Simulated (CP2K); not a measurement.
# A workflow on C3H6As (SMILES C=[C]C[AsH2])

Aim: a structure relaxation (PM3), then the harmonic vibrations of C3H6As. 

Program for the calculation: CP2K 2026.2.

1 further run of the same task is left out (set aside as unsound or not needed).

## Step 1: Starting point

The species is C3H6As (10 atoms), meant as a doublet with charge 0. SMILES: `C=[C]C[AsH2]`. All atoms were displaced at random from a relaxed shape. The run starts from this shape.

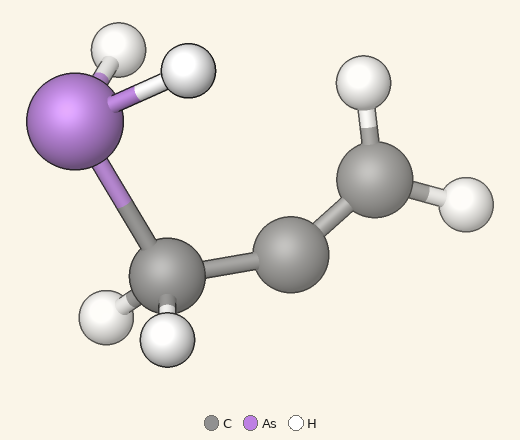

The structure, seen from a chosen angle (carbon grey, arsenic purple, hydrogen white).

## Step 2: A geometry optimisation at PM3 (run 1)

Input file molecule.xyz:

```xyz
10

C     -1.316065     0.510000    -0.864127
C     -0.770628    -0.505403    -0.421672
C      0.322497    -1.072937     0.311644
As     1.659691     0.277764     1.045848
H     -2.262075     0.505491    -1.441123
H     -0.913734     1.483775    -0.690708
H      0.844139    -1.764707    -0.275701
H      0.019814    -1.645641     1.181152
H      0.576834     1.178159     1.500952
H      1.701392     1.085018    -0.279289
```

Input file mol.inp:

```
&GLOBAL
  PROJECT_NAME mol
  RUN_TYPE GEO_OPT
  PRINT_LEVEL LOW
&END GLOBAL

&FORCE_EVAL
  METHOD QS
  &DFT
    MULTIPLICITY 2
    UKS T
    &QS
      METHOD PM3
      EPS_DEFAULT 1.0E-10
      &SE
        &COULOMB
          CUTOFF [angstrom] 50
          RC_RANGE [angstrom] 0
        &END COULOMB
        &EXCHANGE
          CUTOFF [angstrom] 50
          RC_RANGE [angstrom] 0
        &END EXCHANGE
      &END SE
    &END QS
    &POISSON
      PERIODIC NONE
      POISSON_SOLVER ANALYTIC
    &END POISSON
    &SCF
      SCF_GUESS ATOMIC
      EPS_SCF 1.0E-07
      MAX_SCF 80
      &DIAGONALIZATION
        ALGORITHM STANDARD
      &END DIAGONALIZATION
      &MIXING
        METHOD DIRECT_P_MIXING
        ALPHA 0.4
      &END MIXING
    &END SCF
    &PRINT
      &MOMENTS
        PERIODIC F
        REFERENCE COM
        MAX_MOMENT 1
      &END MOMENTS
      &MULLIKEN OFF
      &END MULLIKEN
      &HIRSHFELD OFF
      &END HIRSHFELD
    &END PRINT
  &END DFT
  &SUBSYS
    &CELL
      ABC 14 13.2 12.9
      PERIODIC NONE
    &END CELL
    &TOPOLOGY
      COORD_FILE_NAME molecule.xyz
      COORD_FILE_FORMAT XYZ
      &CENTER_COORDINATES
      &END CENTER_COORDINATES
    &END TOPOLOGY
  &END SUBSYS
&END FORCE_EVAL

&MOTION
  &GEO_OPT
    OPTIMIZER BFGS
    MAX_ITER 100
    MAX_FORCE 1.0E-04
    RMS_FORCE 6.7E-05
  &END GEO_OPT
  &PRINT
    &TRAJECTORY
      &EACH
        GEO_OPT 1
      &END EACH
    &END TRAJECTORY
    &FORCES ON
      &EACH
        GEO_OPT 1
      &END EACH
    &END FORCES
    &RESTART OFF
    &END RESTART
    &RESTART_HISTORY OFF
    &END RESTART_HISTORY
  &END PRINT
&END MOTION
```

Launch:

```sh
OMP_NUM_THREADS=1 cp2k.psmp -i mol.inp > mol.out 2>&1
```

The program printed (excerpt; [...] marks lines left out):

```text
CP2K| version string:                                       CP2K version 2026.2
[...]
 GLOBAL| Method name                                                        CP2K
[...]
 GLOBAL| Run type                                                        GEO_OPT
[...]
                             - Atoms:                                         10
[...]
                             - Spherical basis functions:                     22
[...]
 Number of electrons:                                                         12
[...]
     1 P_Mix/Diag. 0.40E+00    0.0     0.39078894       -14.8222222136 -1.48E+01
[...]
  *** SCF run converged in    28 steps ***
[...]
 ENERGY| Total FORCE_EVAL ( QS ) energy [hartree]            -20.965472081032800
[...]
 OPT| Step number                                                              0
[...]
 OPT| Total energy [hartree]                                      -20.9654720810
[...]
 OPT| Step number                                                             25
[...]
 OPT| Total energy [hartree]                                      -20.9869130725
[...]
 OPT| Step number                                                             26
[...]
 OPT| Total energy [hartree]                                      -20.9869132158
[...]
 ***                    GEOMETRY OPTIMIZATION COMPLETED                      ***
[...]
    21 DIIS/Diag.  0.10E-06    0.0     0.00000008       -20.9869132158 -1.14E-13
  *** SCF run converged in    21 steps ***
  Core-core repulsion energy [eV]:                           1272.08721218073015
  Core Hamiltonian energy [eV]:                              -838.75859277322456
  Two-electron integral energy [eV]:                        -2008.82314177593889
  Electronic energy [eV]:                                   -1843.17016366119378
  Total energy [eV]:                                         -571.08295148046375
  Atomic reference energy [eV]:                               573.68512732755448
  Heat of formation [kcal/mol]:                                60.00760534323887
[...]
 SE_DIPOLE| Moment [Debye]          0.41296781       0.17750421       0.24045274
 SE_DIPOLE| Derivative [a.u.]       0.00000000       0.00000000       0.00000000
 ENERGY| Total FORCE_EVAL ( QS ) energy [hartree]            -20.986913215840264
[...]
```

Run time: 2.7 s. Hardware: 1 thread of Intel Xeon Platinum 8375C at 2.90GHz (Ice Lake), shared host; peak memory 0.19 GiB.

The path in brief:

```tsv
step	energy from the first frame kept (eV)	largest force (eV/Å)
1	0.0000	1.1165
3	-0.0477	0.4166
5	-0.0801	0.3494
7	-0.1226	0.2117
9	-0.1444	0.4217
11	-0.1592	0.7487
13	-0.1778	0.2176
15	-0.2079	0.3702
17	-0.2219	0.2893
19	-0.2257	0.1232
21	-0.2271	0.0489
23	-0.2273	0.0109
25	-0.2273	0.0098
27	-0.2273	0.0053
```

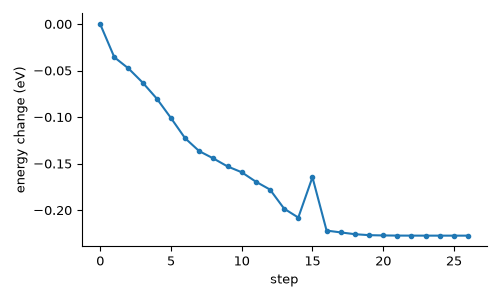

Energy along the run.

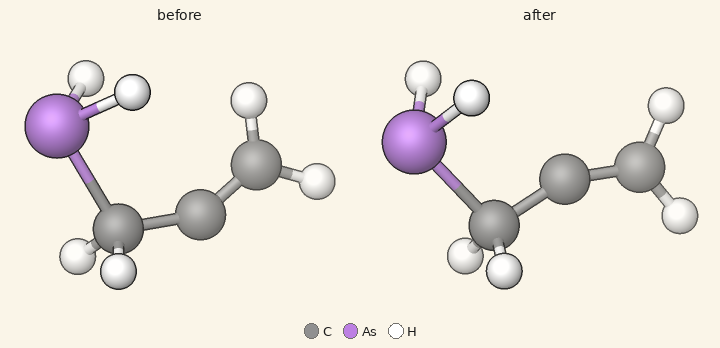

Before and after, at one scale.

After the run. Bond lengths: C1–C2 1.304 Å, C2–C3 1.408 Å, C3–As4 1.998 Å, C1–H5 1.088 Å, C1–H6 1.087 Å, C3–H7 1.099 Å, C3–H8 1.099 Å, As4–H9 1.519 Å, As4–H10 1.519 Å. Some angles: C1–C2–C3 156.1°, C2–C3–As4 104.3°, C2–C1–H5 124.4°, C2–C1–H6 120.5°, C2–C3–H7 113.9°, C2–C3–H8 113.9°, As4–C3–H7 107.6°, As4–C3–H8 107.6°, C3–As4–H9 98.1°, C3–As4–H10 98.1°.

## Step 3: The harmonic vibrations at PM3 (run 2)

Input file molecule.xyz:

```xyz
10

C      5.782828     7.301391     5.450235
C      6.784359     6.800392     6.118432
C      7.563828     5.780361     6.697727
As     9.081553     6.748737     7.564205
H      4.982171     6.712031     5.008344
H      5.701380     8.375290     5.299862
H      7.990951     5.077575     5.968299
H      7.042700     5.211868     7.480988
H      8.271635     7.811470     8.287081
H      9.463837     7.636962     6.392607
```

Input file mol.inp:

```
&FORCE_EVAL
 METHOD QS
 &DFT
  CHARGE 0
  MULTIPLICITY 2
  SPIN_POLARIZED T
  ! Quickstep
  &QS
   METHOD PM3
   EPS_DEFAULT 1.0E-10
   &SE
    &COULOMB
     CUTOFF [angstrom] 50
     RC_RANGE [angstrom] 0
    &END
    &EXCHANGE
     CUTOFF [angstrom] 50
     RC_RANGE [angstrom] 0
    &END
   &END
  &END
  &POISSON
   PERIODIC NONE
   POISSON_SOLVER ANALYTIC
  &END
  &SCF
   SCF_GUESS ATOMIC
   EPS_SCF 1.0E-08
   MAX_SCF 80
   &DIAGONALIZATION
    ALGORITHM STANDARD
   &END
   &MIXING
    METHOD DIRECT_P_MIXING
    ALPHA 0.4
   &END
  &END
  ! extra output
  &PRINT
   &MOMENTS
    PERIODIC F
    REFERENCE COM
    MAX_MOMENT 1
   &END
   &MULLIKEN OFF
   &END
   &HIRSHFELD OFF
   &END
  &END
 &END
 &SUBSYS
  ! box in angstrom
  &CELL
   ABC [angstrom] 14.5 13.3 13.3
   PERIODIC NONE
  &END
  &TOPOLOGY
   COORD_FILE_NAME molecule.xyz
   COORD_FILE_FORMAT XYZ
   &CENTER_COORDINATES
   &END
  &END
 &END
&END

! normal modes by finite differences
&VIBRATIONAL_ANALYSIS
 DX 0.01
 INTENSITIES T
 NPROC_REP 1
 &PRINT
  &PROGRAM_RUN_INFO ON
  &END
 &END
&END

&GLOBAL
 PROJECT mol
 RUN_TYPE VIBRATIONAL_ANALYSIS
 PRINT_LEVEL LOW
&END
```

Launch:

```sh
OMP_NUM_THREADS=1 cp2k.psmp mol.inp > mol.out
```

The program printed (excerpt; [...] marks lines left out):

```text
CP2K| version string:                                       CP2K version 2026.2
[...]
 GLOBAL| Method name                                                        CP2K
[...]
 GLOBAL| Run type                                           VIBRATIONAL_ANALYSIS
[...]
                             - Atoms:                                         10
[...]
                             - Spherical basis functions:                     22
[...]
  Dipole moment [Debye]
    X=   -0.00485423 Y=    0.00011912 Z=    0.00509857     Total=     0.00704082
 VIB|
[...]
 VIB|Frequency (cm^-1)  7.7859913877E+01    1.2301992256E+02    1.2849781627E+02
 VIB|IR int (KM/Mole)   2.2742079232E+00    1.1356213208E-01    6.3402007101E+00
[...]
 VIB|Frequency (cm^-1)  2.2048968819E+03    2.2143868136E+03    3.0262099951E+03
 VIB|IR int (KM/Mole)   2.3894723097E+01    3.3227200448E+01    8.9941641500E+00
[...]
 VIB|Frequency (cm^-1)  3.0711337494E+03    3.0949805987E+03    3.1044283082E+03
 VIB|IR int (KM/Mole)   1.1122841875E+01    1.3818829077E+01    1.1393790926E+01
[...]
```

Wall time 9.6 s (1 thread of Intel Xeon Platinum 8375C at 2.90GHz (Ice Lake), shared host); peak memory 0.19 GiB.

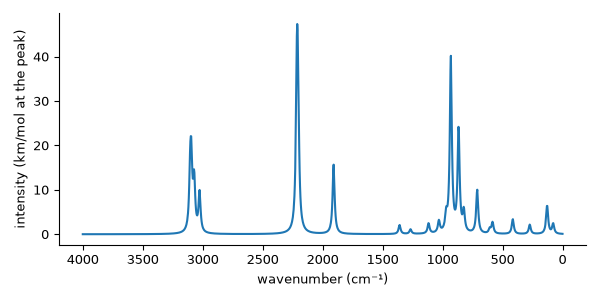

Harmonic infrared spectrum, unscaled, lines broadened by 10 cm⁻¹.

## Step 4: Outcome

| quantity | value |
| --- | --- |
| run 1, PM3: total energy at the end | -20.98691 Eh |
| run 1, PM3: dipole moment | 0.51 D |
| run 1, PM3: heat of formation | 60.0 kcal/mol |
| run 2, PM3: lowest harmonic wavenumber | 78 cm⁻¹ |
| run 2, PM3: highest harmonic wavenumber | 3104 cm⁻¹ |
| run 2, PM3: zero-point energy | 183.9 kJ/mol |

In words: The optimisation (run 1, PM3) took 26 steps. All 24 modes (run 2, PM3) are real, so the shape is a minimum at this level.
